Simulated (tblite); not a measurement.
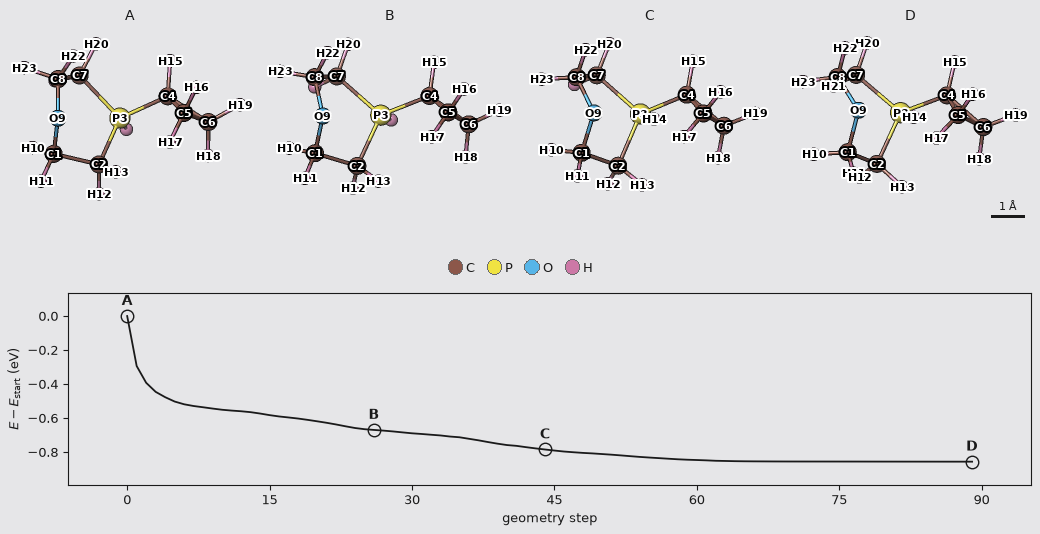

Frames of a relaxation of C7H14OP (charge +1), marked on the history of the run. The picture is a ball-and-stick view, seen at a tilt.

Level of theory: tblite 0.8.0, GFN2-xTB geometry optimisation, gas phase. 

Q: Describe the path.

A: Over 89 geometry steps the energy falls by 0.856 eV. The largest move after the best rigid fit is that of H11, 1.22 Å. Largest moves by element: H 1.22 Å, O 0.69 Å, C 0.57 Å, P 0.17 Å. Among the contacts that change: P3–O9 2.842 → 2.470 Å, C8–O9 1.365 → 1.413 Å, C5–C6 1.528 → 1.487 Å, C7–C8 1.505 → 1.543 Å. Bond angles that change, for instance: C4–P3–C7 105.4° → 115.5°, C1–C2–H13 103.7° → 112.4°, C7–C8–O9 117.4° → 108.7°. Groups turn about C1–C2 by about 45°, C2–P3 by about 45°, C8–O9 by about 35°. From step 0 to 26: H13 moves most (0.50 Å), energy −0.669 eV. From step 26 to 44: H11 moves most (0.48 Å), energy −0.115 eV. From step 44 to 89: H11 moves most (0.54 Å), energy −0.072 eV.

```
step  E − E(0), eV
   0        0.0000
   1       -0.2937
   2       -0.3923
   3       -0.4455
   4       -0.4768
   5       -0.5025
   6       -0.5186
   7       -0.5288
   8       -0.5361
   9       -0.5438
  10       -0.5508
  14       -0.5730
  18       -0.6024
  22       -0.6372
  27       -0.6734
  31       -0.6931
  35       -0.7125
  39       -0.7500
  43       -0.7778
  47       -0.8005
  52       -0.8191
  56       -0.8351
  60       -0.8462
  64       -0.8530
  68       -0.8547
  72       -0.8551
  77       -0.8553
  81       -0.8556
  85       -0.8558
  89       -0.8560
```

Run time: the GFN2-xTB geometry optimisation behind this (23 atoms in its input) took 0.81 s of wall time on one thread of Arm Neoverse V1, with a peak memory of 0.18 GiB. The host was shared with other jobs.
